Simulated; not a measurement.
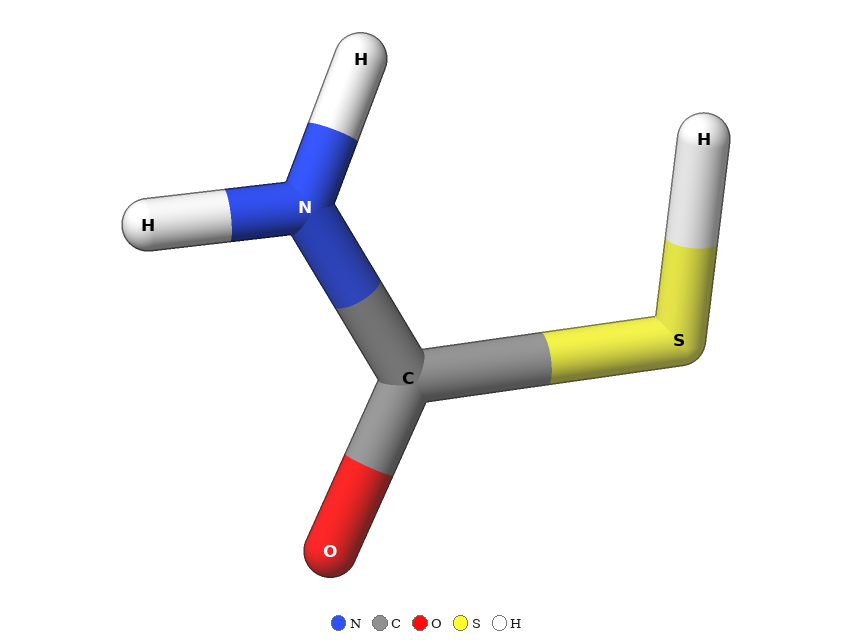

The structure as it stands in the input.

Input:

```yaml
crystal:
  periodic: [false, false, false]
  atoms:
    - {symbol: N, position_ang: [0.044336, 0.800697, 0.403650]}
    - {symbol: C, position_ang: [-0.291492, -0.513246, 0.355267]}
    - {symbol: O, position_ang: [-0.898023, -1.090079, 1.217560]}
    - {symbol: S, position_ang: [0.248349, -1.428137, -1.089791]}
    - {symbol: H, position_ang: [0.337285, 1.298379, -0.415919]}
    - {symbol: H, position_ang: [-0.360226, 1.330671, 1.158223]}
    - {symbol: H, position_ang: [0.981071, -0.466386, -1.674690]}
basis:
  gaussian: {orbitals: "6-31G*"}
hamiltonian: {xc: {name: revPBE}, dispersion: d3bj}
md: {timestep: 1 fs, n_steps: 20, ensemble: nvt_langevin, temperature: 1500, initial_velocities: maxwell_boltzmann, friction: 0.01, seed: 455}
```

It was started with:

```sh
dft run in.yaml --threads 2 --pin off --events-out ev --progress --plain --max-ram 4352MiB
```

Result (its end):

```
mean field -15454.17545726 eV, -567.9304728380 hartree, gradient 2.1e-5 eV, S^2 0.000000; 1 other end points of the search recorded, 0 dependent functions left out
the calculation of the forces begins
reference -15454.17548765 eV, -567.9304739546 hartree; 20, 20 occupied and 50, 50 virtual orbitals, 824 factors
md step    20: t =    20.00 fs  T =   646.6 K  F+E_penalty+E_count = -15454.51952841 eV  E_kin = 0.585036 eV  (29 SCF iters, 3 dispersion substeps)
Total energy: -15454.51955880 eV, -567.9431183362 hartree
Atom 0 at     0.057655     0.853188     0.364551 Å, force    -0.406794    -0.603160     0.336682 eV/Å
Atom 1 at    -0.340123    -0.512535     0.380844 Å, force     1.565493     1.557070    -1.537072 eV/Å
Atom 2 at    -1.075055    -1.149135     1.095385 Å, force    -0.721391     0.404518     0.701470 eV/Å
Atom 3 at     0.383450    -1.453978    -1.018384 Å, force     0.675245    -0.567974    -0.792811 eV/Å
Atom 4 at     1.017547     1.122063     0.073683 Å, force    -1.075113    -0.282196     0.015873 eV/Å
Atom 5 at    -0.623012     1.588151     0.602131 Å, force     0.506014    -0.385594     0.317406 eV/Å
Atom 6 at     0.993179    -0.587334    -1.948429 Å, force    -0.543454    -0.122665     0.958450 eV/Å
Dipole moment:     0.320359     0.825183    -0.212297 e Å
```

The run converged.

Time and hardware: the run behind this (7 atoms in its input) took 17 s of wall time on 2 threads of Arm Neoverse V2. The host was shared, so the time is rough. The program was a development build.
